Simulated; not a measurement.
# MoTeS: electron bands

A single layer of MoTeS with a hexagonal cell, 3.4 Å from its lowest to its highest nuclei; a = 3.327 Å in the plane. The plot shows bands taken from a PBE calculation by the program (a plane-wave cutoff of 420 eV and 6 × 6 × 1 k-points). Dots are the computed points. Zero is the top of the valence band.

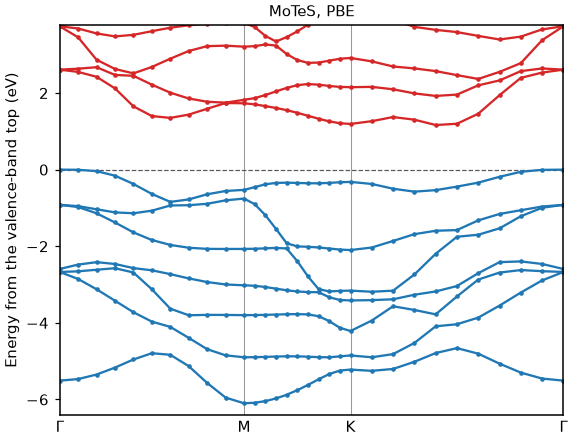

Along this path the valence-band top lies at Γ and the conduction-band bottom between K and Γ (about 40 % of the way from K). That makes an indirect gap of 1.16 eV. Vertical transitions start at 1.51 eV, at K. The uppermost set of filled bands, seven in number, spans 6.1 eV on these lines. Gaps from PBE tend to fall short of measured ones, often by a third or more. Spin–orbit coupling is left out.

| point | highest filled (eV) | lowest empty (eV) | difference (eV) |
| --- | --- | --- | --- |
| Γ | 0.00 | 2.61 | 2.61 |
| M | −0.53 | 1.73 | 2.26 |
| K | −0.32 | 1.19 | 1.51 |

Measured cost: 4.5 s on 8 threads of Arm Neoverse N1, shared host (SCF and bands, PBE, TeMoS, 3 atoms, k-mesh 6×6×1, cutoff 420 eV).
